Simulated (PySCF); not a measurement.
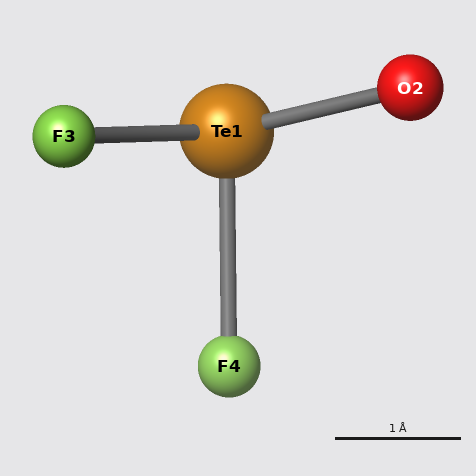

Computed geometry: PBE0/def2-TZVP with core potentials optimisation.

### Describe the coordination of atom 1.

Te1 has 3 neighbours (O2 at 1.75, F3 at 1.88, F4 at 1.88 Å); the arrangement is trigonal pyramidal.

Timing: the run behind this (4 atoms in its input) needed 44 s on 4 threads (processor not recorded).
